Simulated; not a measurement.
## Single-point calculation of CmSe₂

CmSe₂ (P4/nmm, 6 atoms in the cell), computed with DFT, PBE, plane waves, PAW.

The structure was built on a prototype by a generator; it need not be a known phase. The run did not end well. Figures and captions count atoms from 1; the log counts them from 0 in places.

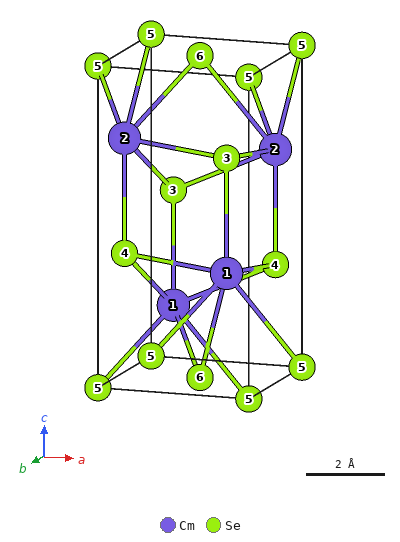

**Figure 1.** The input geometry (ball-and-stick view of the cell of the calculation, seen at an oblique angle; atoms are numbered from 1 in the order of the input). An atom can appear more than once, as a periodic image.

## Outcome

- outcome: stopped at the time limit
- space group (tolerance 0.01 Å): P4/nmm (129)
- hardware: 4 threads of Arm Neoverse V1, 24 GiB of memory available, shared host
- wall time: 2.6 min (CPU time 10 min)
- peak memory: 3.7 GiB

Settings chosen away from the usual ones: basis.ecutrho_ratio = 9, basis.ecutwfc = "550 eV", crystal.symmetry = {"detect": false}. The run was cut off by its time limit, so the output is incomplete. Warnings of the run: cancelled by the caller after 15 completed SCF iterations.

## The input
```yaml
crystal:
  lattice:
    - [4.1216683502, 0.0, 0.0]
    - [0.0, 4.1216683502, 0.0]
    - [0.0, 0.0, 8.4792006345]
  atoms:
    - { symbol: Cm, position: [0.5, 0.0, 0.2741056256], spin: 6.0 }
    - { symbol: Cm, position: [0.0, 0.5, 0.7258943744], spin: 6.0 }
    - { symbol: Se, position: [0.5, 0.0, 0.6318279411] }
    - { symbol: Se, position: [0.0, 0.5, 0.3681720589] }
    - { symbol: Se, position: [0.0, 0.0, 0.0] }
    - { symbol: Se, position: [0.5, 0.5, 0.0] }
  symmetry: { detect: false }
basis:
  ecutwfc: "550 eV"
  ecutrho_ratio: 9
kpoints:
  mp_grid: { grid: [8, 8, 4] }
hamiltonian:
  xc: pbe
scf:
  occupations: { method: gaussian, width: 0.05 }
output:
  forces: true
  stress: true
magnetization:
  spin_polarized: true
```

Run as:
```bash
dft run input.yaml --threads 4 --pin off --max-ram 8192MiB --backend cpu --events-out ev --progress --plain --runs-dir out
```

## Output
```
Warning: where an SCF of this run starts from atoms to list the orders of its open shells, Cm (sites 0, 1, from 0) starts with 6.90 μB on its 5f shell, in the place of the 6.00 μB that the deck gives it: an open f shell starts with all that it can hold by Hund's first rule. To start from spheres of the given moment, type scf.initial_density.shell_occupations: []
Engine: dft, aarch64-unknown-linux-gnu
Pseudopotentials: kind: paw
Pseudopotential: Cm, paw, valence charge 18, recommended cutoff 420 eV (normal), Cm.paw
Pseudopotential: Se, paw, valence charge 16, recommended cutoff 420 eV (normal), Se.paw
Functional definition: PBE
  parameter kappa = 0.804
  parameter beta = 0.06672455060314922
  exchange = pbe_x(kappa = kappa, mu = beta*pi^2/3)
  correlation = pbe_c(beta = beta)
Crystal: 6 atoms, lattice volume = 144.046 Å³
Basis set: ecut = 550 eV, 4209 PW (Γ), exchange–correlation on 96×96×200 points (8 copies of the dense FFT grid, shifted against one another)
Bands: 68, of which v1, the nominal top of the filled ones, is band 50 counted from 1 (49 counted from 0)
Symmetry: 1 space group operations
k-points: 132 of 256 (time reversal used)
Non-local potential: Cm, projectors of the file, l = 0: 3, l = 1: 2, l = 2: 2, l = 3: 3
Non-local potential: Se, projectors of the file, l = 0: 2, l = 1: 2, l = 2: 3, l = 3: 1
PAW form: soft (Blöchl's): semilocal exchange-correlation on the pseudo side does not see the compensation charge
PAW one-centre angular grid: Cm, 590 points (default); XC on 64 Gauss nodes
PAW one-centre angular grid: Se, 590 points (default); XC on 64 Gauss nodes
Initial density: superposition of atomic densities (chi_scale 0.1, normalization cell, long waves kept (reshape's long-wave potential 0.39 eV rms))
Starting moments: Σ|m| = 12 μB on 2 of 6 sites
Initial wavefunctions: pseudopotential atomic-orbital guess
Functional: x = pbe(κ = 0.804, μ = 0.2195149727645171), c = pbe(β = 0.06672455060314922)
SCF iter   1: F=—  HF=-54281.924206 eV  |F-HF|=—  |Δ(HF+E_count)|=         —  Δρ=5.35e-2 (↑5.20e-2 ↓5.35e-2)  dr2=5.64e1  dr2_m=4.03e-2  M=13.303 μB ∫|m|=13.881 μB  β_m=0.30  ethr=3.10e-3  ⟨swp⟩=5.3  Hψ=55858  notcnv=0  defer=102
Mixer restart at iter 1: flushing history
preconditioner: auto → Kerker (q_TF=auto, 2.567 Å⁻¹)  [metal: Δε(μ)=0.007 eV  Ē_g=6.691 eV  σ=0.050 eV  W_gap=0.08  n_scr=38 (ndim 8)  ℏωp=20.5 eV  f_vac=0.000  D(μ)=9.47/eV (n_scr^D=100)]
spin=Collinear: Kerker preconditioning applied to the charge; magnetization (m = ρ↑ − ρ↓) channel mixes plain (no charge-response kernel on spin).
SCF iter   2: F=—  HF=-54278.178957 eV  |F-HF|=—  |Δ(HF+E_count)|=    3.75e0  Δρ=3.72e-2 (↑3.17e-2 ↓3.72e-2)  dr2=2.71e1  dr2_m=4.36e-2  M=13.222 μB ∫|m|=13.637 μB  β_m=0.53  ethr=3.10e-3  ⟨swp⟩=2.1  Hψ=30980  notcnv=0  defer=2086
SCF iter   3: F=—  HF=-54274.047161 eV  |F-HF|=—  |Δ(HF+E_count)|=    4.13e0  Δρ=1.05e-2 (↑1.05e-2 ↓1.04e-2)  dr2=3.75e0  dr2_m=4.95e-3  M=13.305 μB ∫|m|=13.528 μB  β_m=0.59  ethr=3.10e-3  ⟨swp⟩=3.0  Hψ=36778  notcnv=0  defer=1965
SCF iter   4: F=—  HF=-54273.346538 eV  |F-HF|=—  |Δ(HF+E_count)|=   7.01e-1  Δρ=1.12e-2 (↑6.47e-3 ↓1.12e-2)  dr2=5.58e-1  dr2_m=2.92e-2  M=13.760 μB ∫|m|=13.770 μB  β_m=0.80  ethr=3.10e-3  ⟨swp⟩=2.5  Hψ=26046  notcnv=0  defer=1908
SCF iter   5: F=—  HF=-54273.875280 eV  |F-HF|=—  |Δ(HF+E_count)|=   5.29e-1  Δρ=4.41e-3 (↑2.69e-3 ↓4.41e-3)  dr2=1.54e-1  dr2_m=1.00e-2  M=13.875 μB ∫|m|=13.960 μB  β_m=0.80  ethr=5.58e-4  ⟨swp⟩=2.7  Hψ=31440  notcnv=0  defer=1895
SCF iter   6: F=—  HF=-54273.859479 eV  |F-HF|=—  |Δ(HF+E_count)|=   1.58e-2  Δρ=2.77e-3 (↑2.77e-3 ↓1.53e-3)  dr2=6.65e-2  dr2_m=1.92e-3  M=13.875 μB ∫|m|=14.062 μB  β_m=0.89  ethr=1.54e-4  ⟨swp⟩=2.0  Hψ=33740  notcnv=0  defer=1895
SCF iter   7: F=—  HF=-54273.860807 eV  |F-HF|=—  |Δ(HF+E_count)|=   1.33e-3  Δρ=7.92e-4 (↑6.23e-4 ↓7.92e-4)  dr2=1.55e-2  dr2_m=2.20e-4  M=13.875 μB ∫|m|=14.052 μB  β_m=0.87  ethr=6.65e-5  ⟨swp⟩=2.5  Hψ=30446  notcnv=0  defer=1875
SCF iter   8: F=—  HF=-54273.857043 eV  |F-HF|=—  |Δ(HF+E_count)|=   3.76e-3  Δρ=6.47e-4 (↑3.42e-4 ↓6.47e-4)  dr2=4.09e-3  dr2_m=9.61e-5  M=13.875 μB ∫|m|=14.059 μB  β_m=0.93  ethr=1.55e-5  ⟨swp⟩=3.0  Hψ=33550  notcnv=0  defer=1875
SCF iter   9: F=—  HF=-54273.857675 eV  |F-HF|=—  |Δ(HF+E_count)|=   6.31e-4  Δρ=1.19e-4 (↑1.05e-4 ↓1.19e-4)  dr2=1.48e-4  dr2_m=2.57e-6  M=13.875 μB ∫|m|=14.045 μB  β_m=0.97  ethr=4.09e-6  ⟨swp⟩=2.0  Hψ=22601  notcnv=0  defer=1869
SCF iter  10: F=—  HF=-54273.857727 eV  |F-HF|=—  |Δ(HF+E_count)|=   5.28e-5  Δρ=3.38e-5 (↑3.38e-5 ↓3.32e-5)  dr2=1.17e-5  dr2_m=6.10e-8  M=13.875 μB ∫|m|=14.042 μB  β_m=0.98  ethr=1.48e-7  ⟨swp⟩=2.1  Hψ=25339  notcnv=0  defer=1869
SCF iter  11: F=—  HF=-54273.857732 eV  |F-HF|=—  |Δ(HF+E_count)|=   5.04e-6  Δρ=1.14e-5 (↑1.14e-5 ↓1.03e-5)  dr2=6.94e-7  dr2_m=5.20e-8  M=13.875 μB ∫|m|=14.041 μB  β_m=0.92  ethr=1.17e-8  ⟨swp⟩=2.0  Hψ=27945  notcnv=0  defer=1871
SCF iter  12: F=—  HF=-54296.503991 eV  |F-HF|=—  |Δ(HF+E_count)|=         —  Δρ=3.77e-1 (↑3.77e-1 ↓3.66e-1)  dr2=1.86e-1  dr2_m=1.82e2  M=0.113 μB ∫|m|=13.664 μB  β_m=1.00  ethr=6.94e-10  ⟨swp⟩=2.0  Hψ=30881  notcnv=0  defer=1871
Mixer restart at iter 12: flushing history
SCF iter  13: F=—  HF=-54274.030743 eV  |F-HF|=—  |Δ(HF+E_count)|=         —  Δρ=2.54e-2 (↑8.43e-3 ↓2.54e-2)  dr2=3.82e-1  dr2_m=3.68e-1  M=0.020 μB ∫|m|=13.890 μB  β_m=0.92  ethr=5.00e-5  ⟨swp⟩=3.8  Hψ=49072  notcnv=0  defer=1875
Mixer restart at iter 13: flushing history
SCF iter  14: F=—  HF=-54273.920798 eV  |F-HF|=—  |Δ(HF+E_count)|=   1.10e-1  Δρ=4.71e-3 (↑1.68e-3 ↓4.71e-3)  dr2=3.82e-2  dr2_m=4.48e-3  M=0.022 μB ∫|m|=13.895 μB  β_m=0.83  ethr=5.00e-5  ⟨swp⟩=4.3  Hψ=40475  notcnv=0  defer=2587
SCF iter  15: F=—  HF=-54273.856943 eV  |F-HF|=—  |Δ(HF+E_count)|=   6.39e-2  Δρ=2.50e-3 (↑6.35e-4 ↓2.50e-3)  dr2=5.47e-3  dr2_m=3.06e-3  M=0.015 μB ∫|m|=13.915 μB  β_m=0.82  ethr=3.82e-5  ⟨swp⟩=2.5  Hψ=35539  notcnv=0  defer=2583
Error: SIGTERM received: cancelled by the caller after 15 completed SCF iterations
```
